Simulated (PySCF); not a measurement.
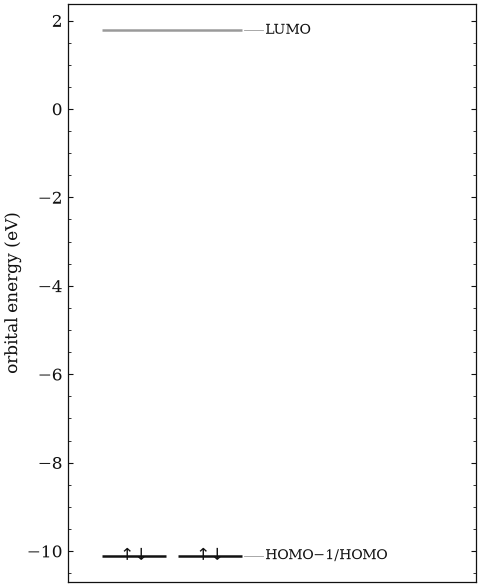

Kohn-Sham orbital energies near the frontier, ωB97X-D/def2-SVPD (IEF-PCM chloroform) in PySCF, at a PBE0-D3(BJ)/def2-SVP geometry (no frequency check); empty levels in grey, levels within 0.03 eV side by side.

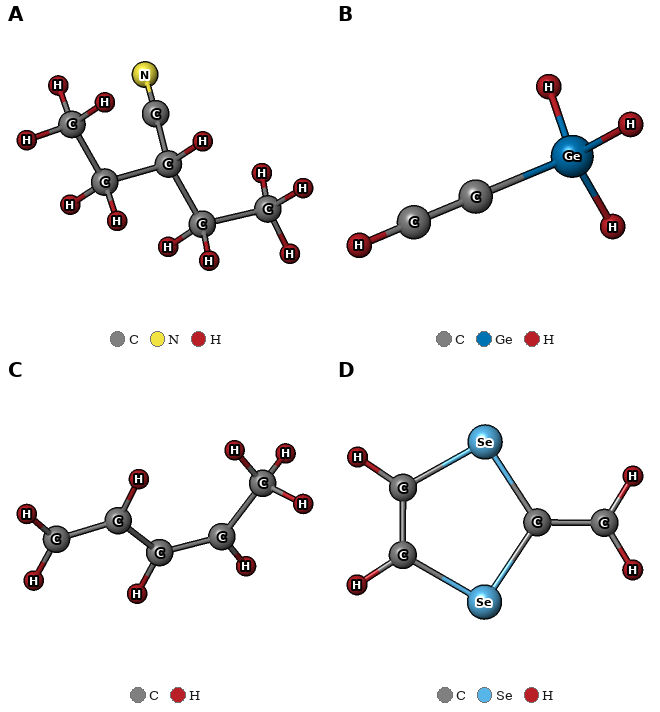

Question: Which molecule has this level scheme? Choose among the lettered structures.

Answer: Structure B, C₂H₄Ge, SMILES C#[C][GeH3], singlet. HOMO −10.10 eV, LUMO 1.78 eV, separation 11.88 eV.

Known limits of this run: empty levels above zero depend strongly on the basis.

Run times: 4 timed runs behind this (TDDFT wB97X-D/def2-SVPD; inputs of 7 to 18 atoms) needed 5.1 to 41 s of wall time each, on one thread of Arm Neoverse V1 or Arm Neoverse V2. The hosts were shared, so the times are rough.
